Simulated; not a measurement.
# Which metal contacts honeycomb SiC? The Schottky-Mott estimate

If a metal and one layer of honeycomb SiC lined up by their vacuum levels alone, the barrier for electrons would be the work function less the affinity, and that for holes the ionisation energy less the work function. What does that give for common contact metals?

**Method.** Plane waves with PAW datasets (the program's set soft_2), PBE. Layers: cell and atoms relaxed with a dispersion term, band edges read against the vacuum level. Here the gap is 2.56 eV, the ionisation energy 5.03 eV and the affinity 2.47 eV. Metals: relaxed slabs of 7 layers at the tabulated experimental lattice constant, Fermi-Dirac smearing of 0.1 eV, Ni with spin. Labels allow 0.1 eV either way.

What came out:

```tsv
metal	work function (eV)	barrier for electrons (eV)	barrier for holes (eV)	by the rule
Sc(0001)	3.59	1.12	1.44	favours electrons
Al(111)	4.03	1.56	1.00	favours holes
Hf(0001)	4.33	1.86	0.70	favours holes
Ti(0001)	4.37	1.90	0.66	favours holes
Ag(111)	4.49	2.02	0.54	favours holes
Mo(110)	4.56	2.09	0.47	favours holes
Cu(111)	4.82	2.35	0.21	favours holes
W(110)	4.84	2.37	0.19	favours holes
Ru(0001)	5.01	2.54	0.02	at the valence edge
Ni(111)	5.06	2.59	−0.03	at the valence edge
Pd(111)	5.24	2.77	−0.21	no barrier for holes
Au(111)	5.27	2.80	−0.24	no barrier for holes
Pt(111)	5.71	3.24	−0.68	no barrier for holes
```

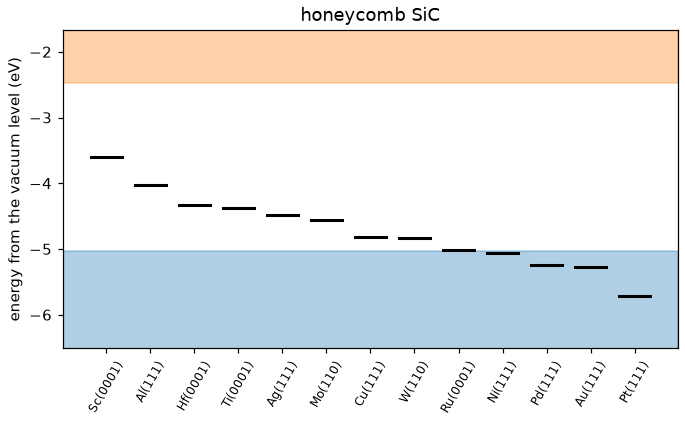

Fermi levels of the metals (black) against the layer's valence band (blue) and conduction band (orange).

**Reading.** By the rule the Fermi level lies over the conduction edge for 0, inside the gap for 9 and under the valence edge for 4 of the 13 metals. The middle of the gap lies 3.75 eV under the vacuum level: metals with a smaller work function favour electrons, those with a larger one holes. Worked for Cu(111): 4.82 − 2.47 = 2.35 eV and 5.03 − 4.82 = 0.21 eV, which add up to the gap, 2.56 eV.

**Limits.** This is the limit without any interaction. A real contact lowers the metal's work function by compressing its electron tail, moves charge and can pin the Fermi level, so barriers at bonded contacts depend far less on the metal; van der Waals contacts come nearer to the rule. The layer is built from a prototype, and its stability was not tested. PBE gaps usually lie under quasiparticle gaps, which makes the two barriers together too small, and a missing barrier can be an artefact of that. Spin-orbit coupling is left out. The table is a selection: not every member that was run is listed.

Measured cost of this study's runs, whether or not they are used above, on shared hosts:

| run | level | formula | atoms | k-mesh | cutoff | hardware | runs | wall time |
| --- | --- | --- | --- | --- | --- | --- | --- | --- |
| cell relaxation | PBE-D3(BJ) | SiC | 2 | 12×12×1 | 420 eV | 2 threads of Arm Neoverse V1 | 1 | 11 s |
| SCF, bands and DOS | PBE-D3(BJ) | SiC | 2 | 18×18×1 | 420 eV | 2 threads of Arm Neoverse V1 | 1 | 6.1 s |
| SCF and bands | PBE-D3(BJ) | SiC | 2 | 18×18×1 | 420 eV | 2 threads of Arm Neoverse V1 | 2 | 6.2 s each |
| SCF | PBE | Sc | 7 | 14×14×1 | 420 eV to 1350 eV | 2 threads of Intel Xeon 6975P-C (Granite Rapids) | 3 | 40 s to 3.2 min each |
| SCF | LDA | Sc | 7 | 14×14×1 | 420 eV to 1061.2 eV | 2 threads of Intel Xeon 6975P-C (Granite Rapids) | 2 | 42 s to 3.1 min each |
| SCF | PBEsol | Sc | 7 | 14×14×1 | 420 eV | 2 threads of Intel Xeon 6975P-C (Granite Rapids) | 1 | 42 s |
| SCF | RPBE | Sc | 7 | 14×14×1 | 420 eV | 2 threads of Intel Xeon 6975P-C (Granite Rapids) | 1 | 43 s |
| SCF | r2SCAN | Sc | 7 | 14×14×1 | 500 eV | 2 threads of Intel Xeon 6975P-C (Granite Rapids) | 1 | 67 s |
| relaxation of atoms | PBE | Sc | 7 | 14×14×1 | 420 eV | 2 threads of Intel Xeon 6975P-C (Granite Rapids) | 1 | 50 s |
| SCF | PBE | Al | 7 | 16×16×1 | 420 eV to 570 eV | 2 threads of Arm Neoverse V2 | 3 | 8.6 to 12 s each |
| SCF | LDA | Al | 7 | 16×16×1 | 420 eV to 598.7 eV | 2 threads of Arm Neoverse V2 | 2 | 8.1 to 12 s each |
| SCF | PBEsol | Al | 7 | 16×16×1 | 420 eV | 2 threads of Arm Neoverse V2 | 1 | 7.6 s |
| SCF | RPBE | Al | 7 | 16×16×1 | 420 eV | 2 threads of Arm Neoverse V2 | 1 | 7.6 s |
| SCF | r2SCAN | Al | 7 | 16×16×1 | 500 eV | 2 threads of Arm Neoverse V2 | 1 | 16 s |
| relaxation of atoms | PBE | Al | 7 | 16×16×1 | 420 eV | 2 threads of Arm Neoverse V2 | 1 | 13 s |
| SCF | PBE | Hf | 7 | 15×15×1 | 420 eV to 1230 eV | 4 threads of Intel Xeon 6975P-C (Granite Rapids) | 3 | 51 s to 2.9 min each |
| SCF | LDA | Hf | 7 | 15×15×1 | 420 eV to 789.1 eV | 4 threads of Intel Xeon 6975P-C (Granite Rapids) | 2 | 45 to 48 s each |
| SCF | PBEsol | Hf | 7 | 15×15×1 | 420 eV | 4 threads of Intel Xeon 6975P-C (Granite Rapids) | 1 | 49 s |
| SCF | RPBE | Hf | 7 | 15×15×1 | 420 eV | 4 threads of Intel Xeon 6975P-C (Granite Rapids) | 1 | 49 s |
| SCF | r2SCAN | Hf | 7 | 15×15×1 | 500 eV | 4 threads of Intel Xeon 6975P-C (Granite Rapids) | 1 | 85 s |
| relaxation of atoms | PBE | Hf | 7 | 15×15×1 | 420 eV | 4 threads of Intel Xeon 6975P-C (Granite Rapids) | 1 | 2.8 min |
| SCF | PBE, spin-orbit | Hf | 7 | 15×15×1 | 420 eV | 4 threads of Intel Xeon 6975P-C (Granite Rapids) | 1 | 5.3 min |
| SCF | PBE | Ti | 7 | 16×16×1 | 420 eV to 1230 eV | 2 threads of Arm Neoverse N1 | 3 | 63 s to 7.6 min each |
| SCF | LDA | Ti | 7 | 16×16×1 | 420 eV to 1142.9 eV | 2 threads of Arm Neoverse N1 | 2 | 63 s to 6.5 min each |
| SCF | PBEsol | Ti | 7 | 16×16×1 | 420 eV | 2 threads of Arm Neoverse N1 | 1 | 62 s |
| SCF | RPBE | Ti | 7 | 16×16×1 | 420 eV | 2 threads of Arm Neoverse N1 | 1 | 60 s |
| SCF | r2SCAN | Ti | 7 | 16×16×1 | 500 eV | 2 threads of Arm Neoverse N1 | 1 | 2.1 min |
| relaxation of atoms | PBE | Ti | 7 | 16×16×1 | 420 eV | 2 threads of Arm Neoverse N1 | 1 | 3.1 min |
| SCF | PBE | various | 7 | 16×16×1 to 18×18×1 | 420 eV to 1800 eV | 4 threads of Arm Neoverse N1 | 24 | 37 s to 23 min each |
| SCF | LDA | various | 7 | 16×16×1 to 18×18×1 | 420 eV to 1251.7 eV | 4 threads of Arm Neoverse N1 | 16 | 36 s to 5.9 min each |
| SCF | PBEsol | various | 7 | 16×16×1 to 18×18×1 | 420 eV | 4 threads of Arm Neoverse N1 | 8 | 37 s to 1.7 min each |
| SCF | RPBE | various | 7 | 16×16×1 to 18×18×1 | 420 eV | 4 threads of Arm Neoverse N1 | 8 | 36 s to 1.7 min each |
| SCF | r2SCAN | various | 7 | 16×16×1 to 18×18×1 | 500 eV | 4 threads of Arm Neoverse N1 | 8 | 73 s to 3.1 min each |
| relaxation of atoms | PBE | various | 7 | 16×16×1 to 18×18×1 | 420 eV | 4 threads of Arm Neoverse N1 | 8 | 82 s to 4.4 min each |
| SCF | PBE, spin-orbit | various | 7 | 16×16×1 to 17×17×1 | 420 eV | 4 threads of Arm Neoverse N1 | 7 | 4.8 to 13 min each |
| SCF | PBE, spin-polarised | Ni | 7 | 19×19×1 | 420 eV to 1400 eV | 4 threads of Arm Neoverse N1 | 2 | 2.9 to 15 min each |
| SCF | LDA, spin-polarised | Ni | 7 | 19×19×1 | 420 eV to 1333.4 eV | 4 threads of Arm Neoverse N1 | 2 | 3.7 to 14 min each |
| SCF | PBEsol, spin-polarised | Ni | 7 | 19×19×1 | 420 eV | 4 threads of Arm Neoverse N1 | 1 | 2.9 min |
| SCF | RPBE, spin-polarised | Ni | 7 | 19×19×1 | 420 eV | 4 threads of Arm Neoverse N1 | 1 | 2.8 min |
| SCF | r2SCAN, spin-polarised | Ni | 7 | 19×19×1 | 500 eV | 4 threads of Arm Neoverse N1 | 1 | 34 min |
| relaxation of atoms | PBE, spin-polarised | Ni | 7 | 19×19×1 | 420 eV | 4 threads of Arm Neoverse N1 | 1 | 4.9 min |

[Logs are printed without paths, hosts, clocks, repeated set-up lines and the standing remarks that a program may print on its own settings, such as how far it seeks lower states.]
